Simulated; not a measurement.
# ClH3OSn: molecular dynamics, part 2 of 2

Aim: follow the molecule's vibrations and see whether its bonds hold. The start is relaxed first. Runs: 150 steps of 0.5 fs under a Nosé-Hoover thermostat at 700 K; 150 steps of 1 fs under a Nosé-Hoover thermostat at 700 K. SMILES of the start: [OH][SnH2][Cl].

RKS B3LYP/def2-SVP.

## (7) Run 2

150 steps of 1 fs under a Nosé-Hoover thermostat at 700 K, starting from the last frame of an earlier run, with new velocities.

Contents of input.yaml:

```yaml
crystal:
  periodic: [false, false, false]
  atoms:
    - { symbol: Sn, position_ang: [-0.049294, 0.005332, 0.015848] }
    - { symbol: H, position_ang: [-0.143253, -0.114047, 1.573647] }
    - { symbol: O, position_ang: [1.751499, -0.071601, -0.817564] }
    - { symbol: H, position_ang: [2.214196, -0.946155, -0.808815] }
    - { symbol: H, position_ang: [-0.566106, 1.513759, -0.615615] }
    - { symbol: Cl, position_ang: [-1.172705, -1.879209, -0.742889] }
basis:
  gaussian: { orbitals: def2-SVP }
hamiltonian:
  xc: b3lyp
md:
  timestep: 1.0
  n_steps: 150
  ensemble: nvt_nose_hoover
  temperature: 700.0
  initial_velocities: maxwell_boltzmann
  seed: 451781
```

The run is started by

```sh
$ dft run input.yaml --threads 1 --pin off --max-ram 2048MiB --backend cpu --events-out ev --progress --plain --runs-dir out
```

Log, cut to the lines that bear on the results:

```text
Warning: RAYON_NUM_THREADS=1 ignored (pool sized by the plan → 1); use --threads N
[...]
Functional definition: B3LYP
[...]
839 factors; integrals over basis functions are off by at most 3.3e-4 eV
[...]
mean field -20447.43448584 eV, -751.4293575857 hartree, gradient 7.8e-5 eV, S^2 0.000000; 0 other end points of the search recorded, 0 dependent functions left out
[...]
reference -20447.43472176 eV, -751.4293662558 hartree; 25, 25 occupied and 48, 48 virtual orbitals, 839 factors
md step     0: t =     0.00 fs  T =   700.0 K  F+E_penalty+E_count = -20447.43448584 eV  E_kin = 0.361928 eV  conserved = -20447.07255784 eV  (24 SCF iters)
[...]
md step    19: t =    19.00 fs  T =   499.5 K  F+E_penalty+E_count = -20447.32582845 eV  E_kin = 0.258248 eV  conserved = -20447.06790990 eV  (29 SCF iters)
[...]
md step    38: t =    38.00 fs  T =   879.6 K  F+E_penalty+E_count = -20447.52710533 eV  E_kin = 0.454789 eV  conserved = -20447.07722152 eV  (29 SCF iters)
[...]
md step    57: t =    57.00 fs  T =   800.7 K  F+E_penalty+E_count = -20447.47872767 eV  E_kin = 0.413986 eV  conserved = -20447.07655207 eV  (29 SCF iters)
[...]
md step    74: t =    74.00 fs  T =  1028.2 K  F+E_penalty+E_count = -20447.58790407 eV  E_kin = 0.531641 eV  conserved = -20447.07813012 eV  (29 SCF iters)
md step    75: t =    75.00 fs  T =  1008.2 K  F+E_penalty+E_count = -20447.56402369 eV  E_kin = 0.521271 eV  conserved = -20447.06581655 eV  (29 SCF iters)
```

## (8) The log goes on: dynamics from the last frame of an earlier run

Output, continued, cut to the lines that bear on the results:

```text
md step    76: t =    76.00 fs  T =  1032.2 K  F+E_penalty+E_count = -20447.58356126 eV  E_kin = 0.533714 eV  conserved = -20447.07407259 eV  (29 SCF iters)
[...]
md step    94: t =    94.00 fs  T =   877.3 K  F+E_penalty+E_count = -20447.49414727 eV  E_kin = 0.453601 eV  conserved = -20447.07905423 eV  (29 SCF iters)
[...]
md step   112: t =   112.00 fs  T =   902.6 K  F+E_penalty+E_count = -20447.48249769 eV  E_kin = 0.466661 eV  conserved = -20447.07715866 eV  (29 SCF iters)
[...]
md step   130: t =   130.00 fs  T =  1134.3 K  F+E_penalty+E_count = -20447.56340475 eV  E_kin = 0.586463 eV  conserved = -20447.07002873 eV  (29 SCF iters)
[...]
md step   148: t =   148.00 fs  T =   876.0 K  F+E_penalty+E_count = -20447.38686917 eV  E_kin = 0.452920 eV  conserved = -20447.06657220 eV  (30 SCF iters)
[...]
md step   149: t =   149.00 fs  T =   765.1 K  F+E_penalty+E_count = -20447.32369738 eV  E_kin = 0.395571 eV  conserved = -20447.06375306 eV  (31 SCF iters)
[...]
md step   150: t =   150.00 fs  T =   713.5 K  F+E_penalty+E_count = -20447.29854665 eV  E_kin = 0.368904 eV  conserved = -20447.06800880 eV  (26 SCF iters)
Total energy: -20447.29878678 eV, -751.4243707373 hartree
Atom 0 at    -0.032204     0.029296     0.022614 Å, force     0.045205    -0.977148     1.013823 eV/Å
Atom 1 at     0.243040     0.099721     1.904897 Å, force    -0.380372    -0.175966    -1.694521 eV/Å
Atom 2 at     1.806546    -0.043118    -0.795312 Å, force     0.384727    -1.284765     0.291399 eV/Å
Atom 3 at     2.297214    -0.912974    -0.641229 Å, force    -1.064424     1.553734    -0.195810 eV/Å
Atom 4 at    -1.088725     1.204110    -0.654260 Å, force     0.389278     0.156111     0.037144 eV/Å
Atom 5 at    -1.253261    -1.970529    -0.788674 Å, force     0.625586     0.728034     0.547964 eV/Å
Dipole moment:     0.141852     0.252011     0.323784 e Å
```

Run time: 6.7 min. Hardware: 1 thread of Arm Neoverse V2, shared host; peak memory 0.14 GiB.

## (9) Frames and traces

One step in 8; energies are changes from step 0:

```tsv
time (fs)	T (K)	potential energy change (meV/atom)	conserved energy change (meV/atom)
0.0	700	0.0	0.00
8.0	411	24.6	-0.26
16.0	394	26.5	0.12
24.0	454	22.8	1.34
32.0	854	-11.8	0.95
40.0	789	-6.2	0.53
48.0	834	-10.8	-0.63
56.0	831	-11.1	-1.63
64.0	388	29.5	0.27
72.0	549	17.7	1.31
80.0	403	31.8	1.64
88.0	319	40.0	1.55
96.0	502	25.3	1.37
104.0	1070	-24.0	-0.46
112.0	903	-8.0	-0.77
120.0	771	4.7	-0.66
128.0	1092	-20.4	-1.08
136.0	407	44.8	2.11
144.0	233	64.4	3.76
150.0	713	22.7	0.76
```

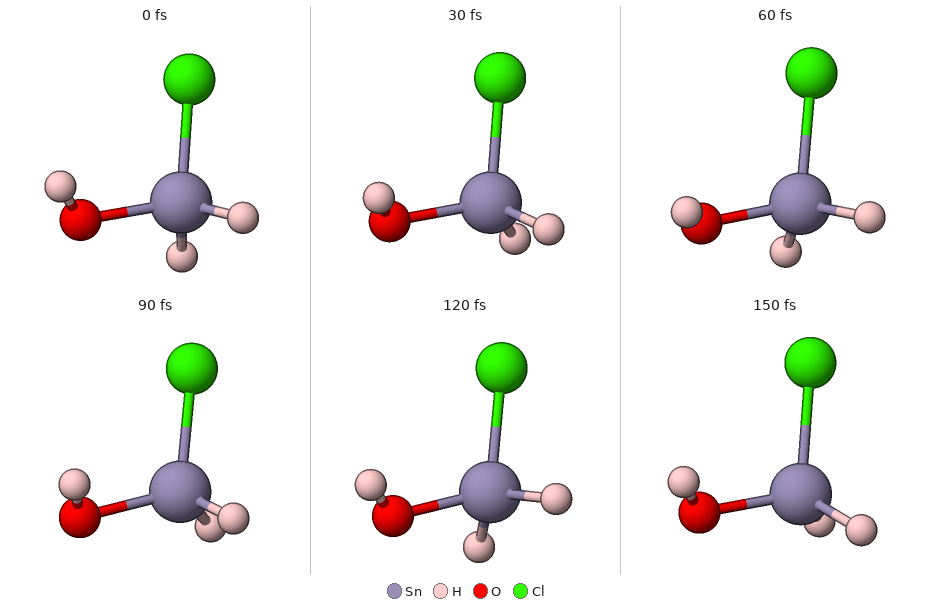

The system at six times, viewed from a chosen angle. Sticks join atoms within a bonding distance in each frame.

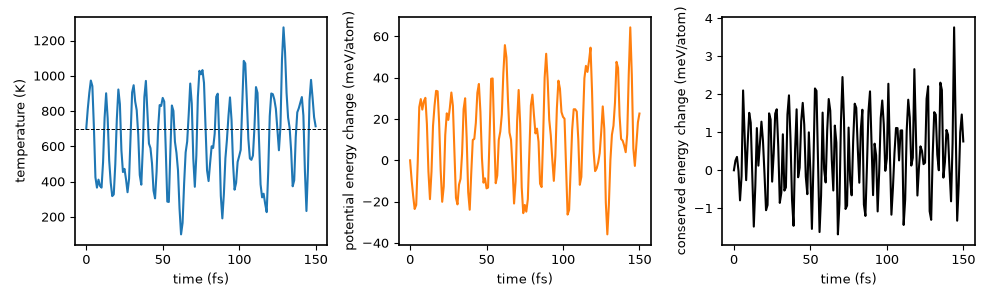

Traces against time; each panel has its own scale. The dashed line is the set temperature.

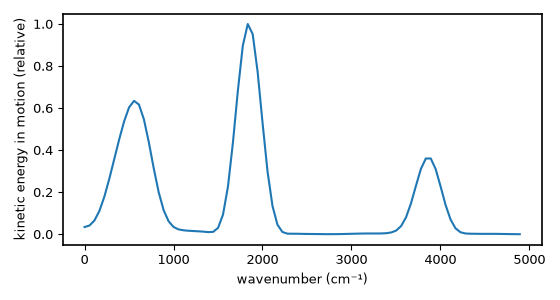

Power spectrum of the mass-weighted velocities; a run of 150 fs resolves no finer than about 440 cm⁻¹.

Maxima of the velocity power spectrum (cm⁻¹, relative height; resolution about 440 cm⁻¹): 560 (63), 1830 (100), 3890 (36).

## (10) Snapshots as a file

Extended XYZ, with forces in eV/Å:

```xyz
6
time_fs=19.0 T=499 dE=0.1087
Sn   -0.050    0.001    0.010   -0.144    1.026   -1.571
H     0.380   -0.149    1.536    0.042   -0.139    2.210
O     1.752   -0.062   -0.786    1.644   -2.373    0.082
H     2.188   -0.973   -0.552   -1.088    2.458   -0.669
H    -0.892    1.317   -0.695    0.146   -0.001    0.193
Cl   -1.176   -1.863   -0.742   -0.601   -0.971   -0.246
6
time_fs=38.0 T=880 dE=-0.0926
Sn   -0.037    0.015    0.016   -0.132   -0.278   -1.002
H    -0.104   -0.049    1.670    0.291   -0.233    1.004
O     1.801   -0.050   -0.821    0.190   -0.873    0.868
H     2.350   -0.787   -0.421   -0.878    1.071   -0.579
H    -0.973    1.387   -0.415    0.287    0.018   -0.384
Cl   -1.229   -1.925   -0.761    0.242    0.295    0.092
6
time_fs=56.0 T=831 dE=-0.0665
Sn   -0.027    0.021    0.021   -0.543   -0.523   -1.630
H    -0.080   -0.213    1.643    0.031   -0.029    1.146
O     1.762   -0.011   -0.808    0.572   -0.255    0.189
H     2.394   -0.621   -0.399   -0.044   -0.027   -0.116
H    -0.421    1.466   -0.794   -0.473   -0.044    0.155
Cl   -1.263   -1.965   -0.772    0.457    0.878    0.256
6
time_fs=75.0 T=1008 dE=-0.1295
Sn   -0.031    0.009    0.011   -0.077   -0.579   -0.090
H     0.150   -0.070    1.723   -0.148   -0.025   -0.092
O     1.795    0.006   -0.767   -2.381    2.906   -1.177
H     2.352   -0.666   -0.521    2.237   -2.863    1.095
H    -0.841    1.297   -0.736    0.025    0.199    0.011
Cl   -1.257   -1.931   -0.759    0.344    0.362    0.254
6
time_fs=94.0 T=877 dE=-0.0597
Sn   -0.044   -0.011   -0.004    0.681    0.767    1.484
H     0.110   -0.025    1.786   -0.011   -0.209   -0.824
O     1.836    0.026   -0.751   -1.129    0.662   -0.081
H     2.192   -0.832   -0.537    0.579   -0.743    0.090
H    -1.068    1.280   -0.396    0.146    0.340   -0.378
Cl   -1.222   -1.867   -0.727   -0.267   -0.818   -0.291
6
time_fs=112.0 T=903 dE=-0.0480
Sn   -0.045   -0.009   -0.004    0.701    0.103    1.351
H     0.074   -0.426    1.716   -0.160    0.494   -0.588
O     1.773    0.024   -0.731    1.307   -0.722   -0.491
H     2.354   -0.770   -0.774   -0.748    0.657    0.201
H    -0.461    1.459   -0.717   -0.484    0.230    0.089
Cl   -1.210   -1.868   -0.719   -0.616   -0.761   -0.561
6
time_fs=131.0 T=902 dE=0.0007
Sn   -0.033    0.010    0.011   -0.572   -0.095    1.169
H    -0.189   -0.052    1.853    0.337   -0.061   -1.334
O     1.803    0.016   -0.777    0.887   -2.950    0.487
H     2.198   -0.946   -0.681   -0.944    2.719   -0.317
H    -0.728    1.443   -0.611   -0.041   -0.008   -0.109
Cl   -1.244   -1.933   -0.756    0.332    0.396    0.103
6
time_fs=150.0 T=713 dE=0.1359
Sn   -0.032    0.029    0.023    0.045   -0.977    1.014
H     0.243    0.100    1.905   -0.380   -0.176   -1.694
O     1.806   -0.043   -0.795    0.385   -1.285    0.291
H     2.297   -0.913   -0.641   -1.064    1.554   -0.196
H    -1.089    1.204   -0.654    0.389    0.156    0.037
Cl   -1.253   -1.970   -0.789    0.626    0.728    0.548
```

Reading of run 2. Against a set 700 K the second half averages 677 K with a spread of 242 K. The conserved energy strays from its start by at most 3.76 meV/atom, 6.8 % of the mean kinetic energy, which is poor: the step of 1 fs is too long for the fastest motion. The bonding pattern survives the run.

## (11) What came out

The summary covers parts 1 to 2.

```
                                     quantity                                    value
                      relaxation of the start                  6 moves, 0.109 eV lower
                                run 1: length                      150 steps of 0.5 fs
      run 1: temperature, first and last step                            700 and 278 K
              run 1: temperature, second half            mean 377 K, from 147 to 611 K
         run 1: potential energy, second half  +33 meV/atom from this run's first step
run 1: largest change of the conserved energy                            0.38 meV/atom
                run 1: bonds formed or broken                                        0
                                run 2: length                        150 steps of 1 fs
      run 2: temperature, first and last step                            700 and 713 K
              run 2: temperature, second half           mean 677 K, from 191 to 1274 K
         run 2: potential energy, second half  +14 meV/atom from this run's first step
run 2: largest change of the conserved energy                            3.76 meV/atom
                run 2: bonds formed or broken                                        0
```

In words: Mean temperatures of the second halves: 377 K, 677 K. No bond formed or broke in any run. Averages from a run of 150 fs with 6 atoms are rough. The nuclei move classically, without zero-point motion, which matters most for hydrogen.
